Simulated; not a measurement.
## AgCl: geometry relaxation

AgCl (disordered cell, 10 atoms in the cell), computed with DFT PBE, scalar-relativistic, plane waves, PAW, no spin polarisation.

It belongs to a series of runs on one base structure; here: atoms packed at random at 1.00 times the crystal's volume, relaxed further on a centred mesh.

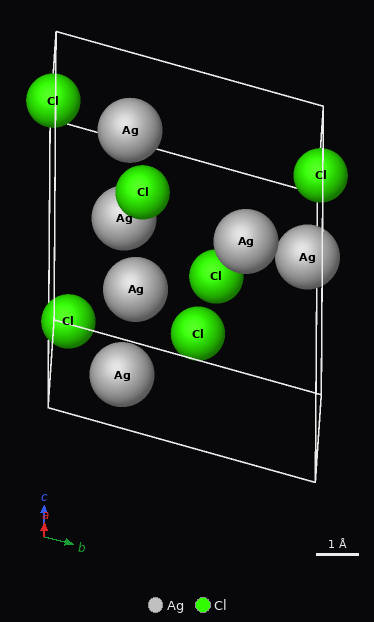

Fig. 1: The structure as given in the input (spheres-only view of the cell of the calculation, seen at an oblique angle). An atom can appear more than once, as a periodic image.

Input file
```yaml
crystal:
  lattice:
    - [6.3813412898, -0.9573297223, 0.9932135885]
    - [-1.0234560134, 6.8044443253, -0.7881165766]
    - [1.1179330001, -0.8390114993, 6.8182797867]
  atoms:
    - { symbol: Ag, position: [0.0100084842, 0.2785039673, 0.726620675] }
    - { symbol: Ag, position: [0.3101558546, 0.958476187, 0.6764213778] }
    - { symbol: Ag, position: [0.7057271074, 0.7205069702, 0.548311594] }
    - { symbol: Ag, position: [0.8959101931, 0.3056409959, 0.2166387084] }
    - { symbol: Ag, position: [0.3795911229, 0.267572675, 0.0686473175] }
    - { symbol: Cl, position: [0.0733092129, 0.6233831838, 0.5940542087] }
    - { symbol: Cl, position: [0.4365279433, 0.3386363366, 0.7013790779] }
    - { symbol: Cl, position: [0.7129048588, 0.5434413915, 0.1807291278] }
    - { symbol: Cl, position: [0.0456740901, 0.0726671203, 0.3040809549] }
    - { symbol: Cl, position: [0.6728626987, 0.9982131444, 0.8594463347] }
  symmetry: { detect: false }
basis:
  ecutwfc: 420
kpoints:
  mp_grid: { grid: [3, 3, 3] }
hamiltonian:
  xc: pbe
scf:
  occupations: { method: gaussian, width: 0.1 }
  lower_state_search: "off"
output:
  forces: true
  stress: true
  eigenvalues: true
relax:
  adjacent_minimum: "off"
  f_tol: 0.04
  max_steps: 25
  cell: { stress_tol: 0.3 }
```

Launched with:
```bash
dft run input.yaml --threads 2 --pin off --max-ram 4096MiB --backend cpu --events-out ev --progress --plain --runs-dir out
```

Log
```
Engine: dft, aarch64-unknown-linux-gnu
Pseudopotentials: kind: paw
Pseudopotential: Ag, paw, valence charge 19, recommended cutoff 420 eV (normal), Ag.paw
Pseudopotential: Cl, paw, valence charge 7, recommended cutoff 420 eV (normal), Cl.paw
Functional definition: PBE
  parameter kappa = 0.804
  parameter beta = 0.06672455060314922
  exchange = pbe_x(kappa = kappa, mu = beta*pi^2/3)
  correlation = pbe_c(beta = beta)
Crystal: 10 atoms, lattice volume = 279.301 Å³
Basis set: ecut = 420 eV, 5467 PW (Γ), exchange–correlation on 90×96×96 points (8 copies of the dense FFT grid, shifted against one another)
Bands: 78, of which v1, the nominal top of the filled ones, is band 65 counted from 1 (64 counted from 0)
Symmetry: 1 space group operations
k-points: 14 of 27 (time reversal used)
Non-local potential: Ag, projectors of the file, l = 0: 3, l = 1: 2, l = 2: 2, l = 3: 1
Non-local potential: Cl, projectors of the file, l = 0: 2, l = 1: 2, l = 2: 2
PAW form: soft (Blöchl's): semilocal exchange-correlation on the pseudo side does not see the compensation charge
PAW one-centre angular grid: Ag, 590 points (default); XC on 64 Gauss nodes
PAW one-centre angular grid: Cl, 110 points (default); XC on 64 Gauss nodes
Initial density: superposition of atomic densities (neutral atoms: chi_scale 0, normalization atom), corrected by the library's trained network
Initial wavefunctions: pseudopotential atomic-orbital guess
Functional: x = pbe(κ = 0.804, μ = 0.2195149727645171), c = pbe(β = 0.06672455060314922)
SCF iter   1: F=—  HF=-43354.330047 eV  |F-HF|=—  |Δ(HF+E_count)|=         —  Δρ=1.26e-3  dr2=7.23e-3  ethr=1.77e-3  ⟨swp⟩=6.3  Hψ=4103  notcnv=0  defer=16
preconditioner: auto → Resta (q_TF=auto, 2.402 Å⁻¹)  ε∞=5.9  [insulator: Δε(μ)=1.694 eV  Ē_g=9.497 eV  σ=0.100 eV  W_gap=1.00  n_scr=60 (ndim 8)  ℏωp=21.1 eV  f_vac=0.211  D(μ)=0.00/eV (n_scr^D=0)  ε∞_Penn≈5.9]
SCF iter   2: F=—  HF=-43354.330368 eV  |F-HF|=—  |Δ(HF+E_count)|=   3.21e-4  Δρ=6.25e-4  dr2=1.61e-3  ethr=5.56e-6  ⟨swp⟩=2.6  Hψ=2070  notcnv=0  defer=30
SCF iter   3: F=—  HF=-43354.330220 eV  |F-HF|=—  |Δ(HF+E_count)|=   1.48e-4  Δρ=1.69e-4  dr2=1.63e-4  ethr=1.24e-6  ⟨swp⟩=2.0  Hψ=1562  notcnv=0  defer=30
SCF iter   4: F=—  HF=-43354.330218 eV  |F-HF|=—  |Δ(HF+E_count)|=   1.54e-6  Δρ=6.97e-5  dr2=2.36e-5  ethr=1.25e-7  ⟨swp⟩=2.0  Hψ=1555  notcnv=0  defer=30
SCF iter   5: F=—  HF=-43354.330116 eV  |F-HF|=—  |Δ(HF+E_count)|=   1.02e-4  Δρ=4.32e-5  dr2=5.94e-6  ethr=1.82e-8  ⟨swp⟩=2.0  Hψ=1842  notcnv=0  defer=30
SCF iter   6: F=—  HF=-43354.330116 eV  |F-HF|=—  |Δ(HF+E_count)|=   9.60e-8  Δρ=1.29e-5  dr2=8.35e-7  ethr=4.57e-9  ⟨swp⟩=2.0  Hψ=1842  notcnv=0  defer=30
SCF iter   7: F=—  HF=-43354.330116 eV  |F-HF|=—  |Δ(HF+E_count)|=   4.25e-7  Δρ=4.86e-6  dr2=1.30e-7  ethr=6.42e-10  ⟨swp⟩=2.0  Hψ=1560  notcnv=0  defer=30
SCF iter   8: F=-43354.330116 eV  HF=-43354.330116 eV  |F-HF|=1.62e-8  |Δ(HF+E_count)|=   5.27e-8  Δρ=3.46e-6  dr2=3.91e-8  ethr=7.69e-11  ⟨swp⟩=10.5  Hψ=4763  notcnv=0
SCF 1 converged in 8 iterations: F = -43354.330116 eV  dr2 = 3.91e-8
  greatest PAW one-centre occupation: 1.000 electrons in one spin orbital (limit 2), on the Ag atom at site 3 (counted from 0), in its partial waves of l = 0
relax step   1: F+E_penalty+E_count = -43354.33011635 eV  Δ(F+E_penalty+E_count) = +0.000e0 eV  max|allowed force component| = 2.802e-2 eV/Å  Δτ_max = 0.0000 Å  P = +0.006 GPa  Ω = 279.301 Å³  (8 SCF iters, dr2 threshold 1.00e-7 eV, accepted)
Initial density: handed on by an earlier stage of this run
Initial wavefunctions: pseudopotential atomic-orbital guess (no wavefunctions were taken with the density)
iter 1 solved again at ethr=4.03e-7 eV; its pass at ethr=3.10e-3 eV (dr2=5.24e-4 eV) is discarded
SCF iter   1: F=—  HF=-43354.330244 eV  |F-HF|=—  |Δ(HF+E_count)|=         —  Δρ=3.83e-6  dr2=4.59e-8  ethr=4.03e-7  ⟨swp⟩=3.0  Hψ=6600  notcnv=0
eigensolver tolerance schedule: the retry pair's looser diagonalisation over-reported the residual by 11419.20 of it (diagonalisation noise at an unbounded share of the residual, at the tolerance the schedule requests for it); recorded, not acted on — ethr = c·dr2/N_el stays at c = 1.0e-1
preconditioner: auto → Resta (q_TF=auto, 2.402 Å⁻¹)  ε∞=5.9  [insulator: Δε(μ)=1.697 eV  Ē_g=9.506 eV  σ=0.100 eV  W_gap=1.00  n_scr=60 (ndim 8)  ℏωp=21.1 eV  f_vac=0.210  D(μ)=0.00/eV (n_scr^D=0)  ε∞_Penn≈5.9]
SCF iter   2: F=—  HF=-43354.330116 eV  |F-HF|=—  |Δ(HF+E_count)|=   1.28e-4  Δρ=1.17e-6  dr2=1.02e-8  ethr=3.53e-11  ⟨swp⟩=3.0  Hψ=2617  notcnv=0
SCF iter   3: F=—  HF=-43354.330116 eV  |F-HF|=—  |Δ(HF+E_count)|=   2.27e-9  Δρ=7.90e-7  dr2=5.92e-9  ethr=2.77e-12  ⟨swp⟩=7.6  Hψ=3902  notcnv=0
SCF iter   4: F=-43354.330116 eV  HF=-43354.330116 eV  |F-HF|=1.24e-10  |Δ(HF+E_count)|=   3.01e-9  Δρ=3.80e-7  dr2=3.99e-10  ethr=2.77e-12  ⟨swp⟩=4.0  Hψ=3528  notcnv=0
SCF 2 converged in 4 iterations: F = -43354.330116 eV  dr2 = 3.99e-10
relax step   2: F+E_penalty+E_count = -43354.33011637 eV  Δ(F+E_penalty+E_count) = -1.818e-8 eV  max|allowed force component| = 2.799e-2 eV/Å  Δτ_max = 0.0000 Å  P = +0.006 GPa  Ω = 279.301 Å³  stress off target by 8.12e-2 GPa  SCF on the basis re-selected at this cell (its energy is not comparable with the rows above)  (4 SCF iters)
```

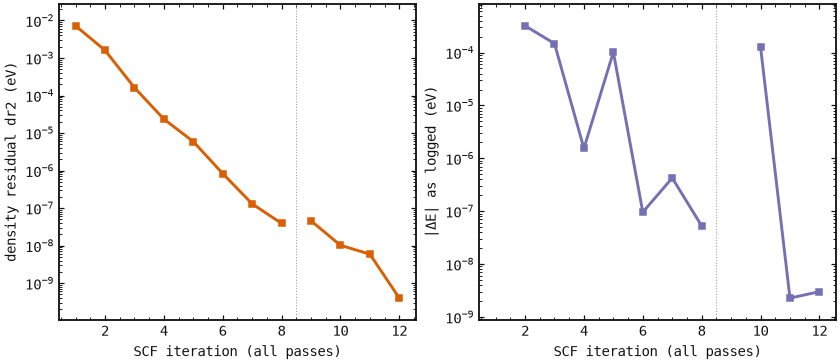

Fig. 2: Convergence of the self-consistent field: density residual dr2 and size of the energy change against the SCF iteration. The dotted lines part the SCF passes of the relaxation: geometry steps, rejected trials and re-solves on a re-selected basis. The passes take 8 and 4 iterations.

```
basis re-selected at this cell: Δ(F+E_penalty+E_count) = -1.818e-8 eV, ΔP = +0.000 GPa vs the last step (what re-selecting the basis moved, of the pressure what is left beyond the Pulay correction that the steps carried, after the strain that the cell walked since its last selection, with what the two solves' SCF thresholds leave and, on support functions, any second-order correction that the steps lacked; it is no measure of the basis error at this ecutwfc). This SCF's stress stands 8.12e-2 GPa from its target on what of the cell is left free (relax.cell.stress_tol is 3.00e-1 GPa) and its largest allowed force component is 2.80e-2 eV/Å (relax.f_tol is 4.00e-2 eV/Å): within both
SCF converged after 4 iterations
Free energy (F): -43354.330116 eV
Harris-Foulkes:  -43354.330116 eV  (|F-HF|=1.24e-10)
Internal energy: -43354.330116 eV  (E = F + TS)
E sigma→0 (E₀):  -43354.330116 eV
Fermi energy:    5.225461 eV
--- Per-component energies (eV) ---
  E_band       = -2251.165338
  E_kinetic    = 3440.633348
  E_local      = -20554.577996  (includes V_loc(G=0)·N_el)
  E_nonlocal   = 557.776077
  E_hartree    = 9068.243062
  E_xc         = -1449.244941
  E_vxc        = -1769.708469  (∫ρ·V_xc dr)
  E_paw        = -22819.495468  (= ΣΔE_a)
  E_vpaw       = -2061.778907  (= ΣTr[D̂ρ^β])
  E_aug_tail   = 0.002020  (compensation charges beyond the density's cutoff)
  E_ewald      = -11597.666217
  E_smearing   = -0.000000  (= −TS)
  E_closure    = -0.000000  (closes the sum)
  Σ components = -43354.330116   (vs F -43354.330116, Δ=0.00e0)
--- Forces (eV/Å), atoms counted from 1 ---
  atom   1  Ag     0.02084160     0.01313984     0.00021171
  atom   2  Ag     0.00489232    -0.02259953    -0.00354334
  atom   3  Ag    -0.00109808    -0.00340406    -0.00217477
  atom   4  Ag     0.00025404     0.00337420     0.00137805
  atom   5  Ag    -0.02798627    -0.00870675     0.01457157
  atom   6  Cl     0.00276374    -0.00100312    -0.00102026
  atom   7  Cl    -0.01853895     0.00985499    -0.00253811
  atom   8  Cl     0.00912382     0.00666826     0.01269167
  atom   9  Cl     0.01500904     0.01232607    -0.02053049
  atom  10  Cl    -0.00525914    -0.00964835     0.00095265
  max |Σ_I F_I| component: 2.12e-6 eV/Å
--- Stress (GPa, compression-positive) ---
       -0.011182      -0.051661       0.055794
       -0.051661       0.003442      -0.001901
        0.055794      -0.001901       0.025004
  P = ⅓ Tr σ = 0.0058 GPa (0.058 kbar)
--- Band table (eV; the first three rows and the last of 14) ---
  k-point 0: bands = ["-85.5907", "-85.4941", "-85.2852", "-85.1492", "-85.1398", "-49.1771", "-49.1061", "-49.0609", "-49.0339", "-49.0104", "-48.9667", "-48.8257", "-48.8082", "-48.7968", "-48.7057", "-48.6783", "-48.6674", "-48.6616", "-48.6588", "-48.6530", "-10.1774", "-9.9800", "-9.8373", "-9.7913", "-9.5464", "-0.3075", "-0.1150", "0.0224", "0.4285", "0.5465", "0.6979", "0.8210", "0.8643", "0.9909", "1.0570", "1.1999", "1.2301", "1.3457", "1.4246", "1.6500", "1.8607", "2.0020", "2.1065", "2.1447", "2.2406", "2.2817", "2.3419", "2.3817", "2.4125", "2.4431", "2.5614", "2.6551", "2.7115", "2.8259", "2.9212", "2.9783", "3.0804", "3.1780", "3.3048", "3.4735", "3.6122", "3.6927", "3.8014", "4.0066", "4.2969", "6.0716", "8.4808", "8.7400", "9.1964", "9.6121", "9.8950", "10.4328", "10.6642", "11.1885", "11.8202", "12.2734", "12.6139", "12.9449"]
  k-point 1: bands = ["-85.5907", "-85.4941", "-85.2852", "-85.1492", "-85.1398", "-49.1771", "-49.1061", "-49.0609", "-49.0339", "-49.0104", "-48.9667", "-48.8257", "-48.8082", "-48.7968", "-48.7057", "-48.6783", "-48.6674", "-48.6616", "-48.6588", "-48.6530", "-10.1263", "-10.0204", "-9.8433", "-9.7991", "-9.5460", "-0.2415", "-0.1273", "0.0736", "0.3835", "0.5305", "0.6531", "0.6874", "0.8585", "1.0113", "1.1164", "1.2031", "1.2889", "1.3909", "1.4593", "1.7180", "1.8823", "1.9514", "2.0408", "2.0908", "2.1595", "2.2042", "2.3141", "2.3833", "2.4083", "2.4681", "2.5579", "2.6041", "2.7054", "2.7753", "2.8913", "3.0232", "3.0816", "3.2144", "3.2943", "3.5458", "3.6861", "3.7772", "3.8544", "3.9967", "4.2407", "6.6537", "7.9011", "8.7158", "9.0523", "9.3765", "10.0213", "10.4203", "10.8867", "11.4976", "11.7956", "12.1334", "12.4219", "12.7448"]
  k-point 2: bands = ["-85.5907", "-85.4941", "-85.2852", "-85.1492", "-85.1398", "-49.1771", "-49.1061", "-49.0609", "-49.0339", "-49.0104", "-48.9667", "-48.8257", "-48.8082", "-48.7968", "-48.7057", "-48.6783", "-48.6674", "-48.6616", "-48.6588", "-48.6530", "-10.1221", "-9.9759", "-9.8803", "-9.7989", "-9.5629", "-0.2073", "-0.0479", "0.1239", "0.3715", "0.5047", "0.6090", "0.7271", "0.7749", "0.9874", "1.0826", "1.1997", "1.2945", "1.3871", "1.4944", "1.6935", "1.8609", "1.9170", "1.9945", "2.1050", "2.2288", "2.3006", "2.3551", "2.4110", "2.4628", "2.4787", "2.5009", "2.5615", "2.6679", "2.7618", "2.8419", "2.9703", "3.0257", "3.1669", "3.3538", "3.5294", "3.6070", "3.8346", "3.9039", "4.0363", "4.2344", "6.7732", "8.1491", "8.5713", "9.0715", "9.4637", "9.7583", "10.3403", "10.8830", "11.1751", "11.8345", "12.2776", "12.6056", "12.7943"]
  k-point 13: bands = ["-85.5907", "-85.4941", "-85.2852", "-85.1492", "-85.1398", "-49.1771", "-49.1061", "-49.0609", "-49.0339", "-49.0104", "-48.9667", "-48.8258", "-48.8082", "-48.7968", "-48.7057", "-48.6783", "-48.6674", "-48.6616", "-48.6587", "-48.6530", "-10.0569", "-10.0118", "-9.8941", "-9.8107", "-9.5626", "-0.2338", "-0.1612", "0.0234", "0.3580", "0.4471", "0.6051", "0.7063", "0.8051", "0.9886", "1.1509", "1.2361", "1.3097", "1.3907", "1.4520", "1.7307", "1.8639", "1.9205", "2.0169", "2.0692", "2.2314", "2.2574", "2.3153", "2.3601", "2.4197", "2.4720", "2.5738", "2.6022", "2.6656", "2.7957", "2.8977", "2.9938", "3.0830", "3.2380", "3.3127", "3.5232", "3.7682", "3.8581", "3.9141", "3.9919", "4.3610", "7.4155", "7.8857", "8.4669", "8.9074", "9.4702", "9.9455", "10.6205", "10.8899", "11.4875", "11.5311", "11.7444", "11.9705", "12.5518"]
--- Relaxed structure (1 steps of the walk, 1 accepted, 1 SCFs on fresh bases) ---
  F+E_penalty+E_count = -43354.33011637 eV   max|allowed force component| = 2.799e-2 eV/Å   (the final SCF, on the basis selected at the relaxed cell)
  cell:  # Å, volume = 279.3008 Å³
    - [6.3813412898, -0.9573297223, 0.9932135885]
    - [-1.0234560134, 6.8044443253, -0.7881165766]
    - [1.1179330001, -0.8390114993, 6.8182797867]
  atoms:
    - { symbol: Ag, position: [0.010008484200000028, 0.2785039673, 0.726620675] }
    - { symbol: Ag, position: [0.31015585460000006, 0.958476187, 0.6764213778] }
    - { symbol: Ag, position: [0.7057271074000001, 0.7205069702, 0.548311594] }
    - { symbol: Ag, position: [0.8959101931000002, 0.30564099589999993, 0.2166387084] }
    - { symbol: Ag, position: [0.3795911229, 0.267572675, 0.0686473175] }
    - { symbol: Cl, position: [0.07330921289999999, 0.6233831837999999, 0.5940542087000001] }
    - { symbol: Cl, position: [0.4365279433000001, 0.3386363366, 0.7013790779] }
    - { symbol: Cl, position: [0.7129048588000002, 0.5434413915, 0.18072912779999994] }
    - { symbol: Cl, position: [0.04567409010000003, 0.0726671203, 0.3040809549] }
    - { symbol: Cl, position: [0.6728626987000002, 0.9982131443999999, 0.8594463347000001] }
```

Trajectory as extended XYZ (Å, eV, eV/Å), 2 frames, from step=1 to step=2
```
10
Lattice="6.3813 -0.9573 0.9932 -1.0235 6.8044 -0.7881 1.1179 -0.8390 6.8183" Properties=species:S:1:pos:R:3:forces:R:3 step=1 energy=-43354.33012 pressure_GPa=0.01
Ag    0.5911    1.2758    4.7447    0.0208   0.0131   0.0002
Ag    1.7544    5.6575    4.1647    0.0049  -0.0226  -0.0036
Ag    4.3791    3.7670    3.8716   -0.0011  -0.0034  -0.0022
Ag    5.6465    1.0403    2.1261    0.0003   0.0034   0.0014
Ag    2.2252    1.3997    0.6342   -0.0280  -0.0087   0.0146
Cl    0.4939    3.6732    3.6319    0.0028  -0.0010  -0.0010
Cl    3.2231    1.2979    4.9489   -0.0185   0.0098  -0.0025
Cl    4.1951    2.8637    1.5120    0.0091   0.0067   0.0127
Cl    0.5570    0.1956    2.0614    0.0150   0.0123  -0.0205
Cl    4.2329    5.4270    5.7415   -0.0052  -0.0096   0.0009
10
Lattice="6.3813 -0.9573 0.9932 -1.0235 6.8044 -0.7881 1.1179 -0.8390 6.8183" Properties=species:S:1:pos:R:3:forces:R:3 step=2 energy=-43354.33012 pressure_GPa=0.01
Ag    0.5911    1.2758    4.7447    0.0208   0.0131   0.0002
Ag    1.7544    5.6575    4.1647    0.0049  -0.0226  -0.0035
Ag    4.3791    3.7670    3.8716   -0.0011  -0.0034  -0.0022
Ag    5.6465    1.0403    2.1261    0.0003   0.0034   0.0014
Ag    2.2252    1.3997    0.6342   -0.0280  -0.0087   0.0146
Cl    0.4939    3.6732    3.6319    0.0028  -0.0010  -0.0010
Cl    3.2231    1.2979    4.9489   -0.0185   0.0099  -0.0025
Cl    4.1951    2.8637    1.5120    0.0091   0.0067   0.0127
Cl    0.5570    0.1956    2.0614    0.0150   0.0123  -0.0205
Cl    4.2329    5.4270    5.7415   -0.0053  -0.0096   0.0010
```

Summary

- outcome: converged
- electrons treated: 130
- free energy: −43354.3301 eV
- Fermi energy: 5.225 eV
- gap on the k-point mesh: 1.70 eV
- pressure: 0.01 GPa
- final volume: 279.30 Å³
- largest force (length of the vector) at the end: 0.033 eV/Å
- hardware: 2 threads of Arm Neoverse N1, 16 GiB of memory available, shared host
- wall time: 64 s (CPU time 2.1 min)
- peak memory: 0.65 GiB
